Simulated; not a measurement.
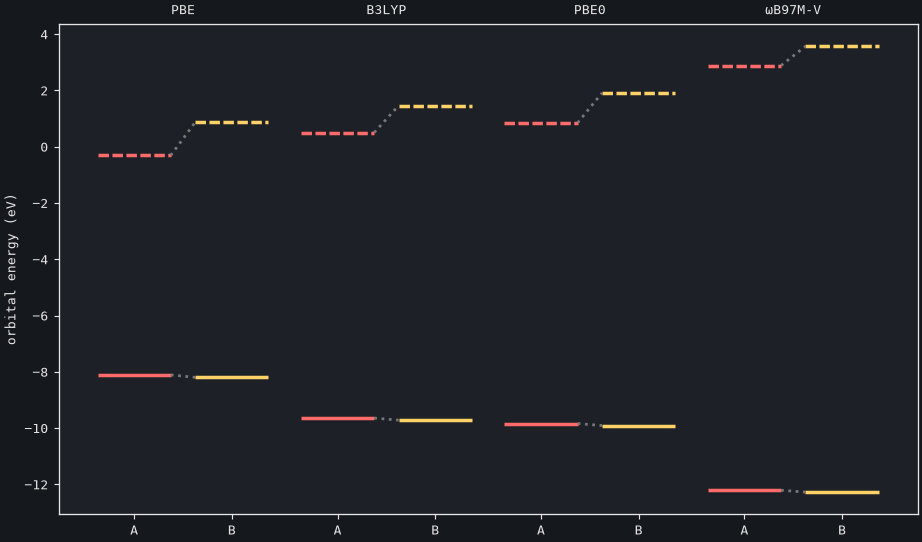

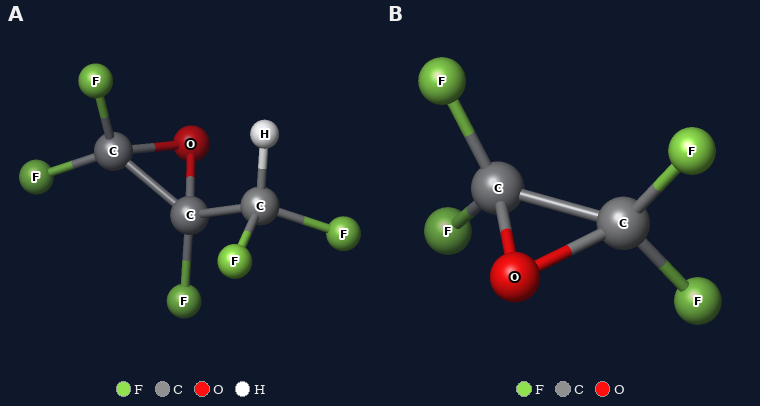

One change: A, C₃HF₅O (SMILES FC(F)[C@]1(F)OC1(F)F), becomes B, C₂F₄O (SMILES FC1(F)OC1(F)F). CHF₂ (bound through C) on C is replaced by F. HOMO (solid) and LUMO (dashed) computed in def2-TZVPP at PBE0-D4/def2-TZVP geometries, both minima by their frequencies, gas phase. Empty levels above zero depend strongly on the basis.

> What does the change do to HOMO and LUMO?

PBE: the HOMO falls by 0.09 eV, the LUMO rises by 1.18 eV, and the separation goes from 7.80 to 9.07 eV. B3LYP: the HOMO falls by 0.07 eV, the LUMO rises by 0.96 eV, and the separation goes from 10.15 to 11.18 eV. PBE0: the HOMO falls by 0.07 eV, the LUMO rises by 1.06 eV, and the separation goes from 10.69 to 11.82 eV. ωB97M-V: the HOMO falls by 0.06 eV, the LUMO rises by 0.69 eV, and the separation goes from 15.09 to 15.85 eV.

> Do the functionals agree on the effect?

They agree on the direction for both levels; the HOMO shift lies between −0.09 and −0.06 eV and the LUMO shift between 0.69 and 1.18 eV, while the separations themselves differ by up to 7.3 eV between functionals.

Caveats: one conformer of each flexible molecule.
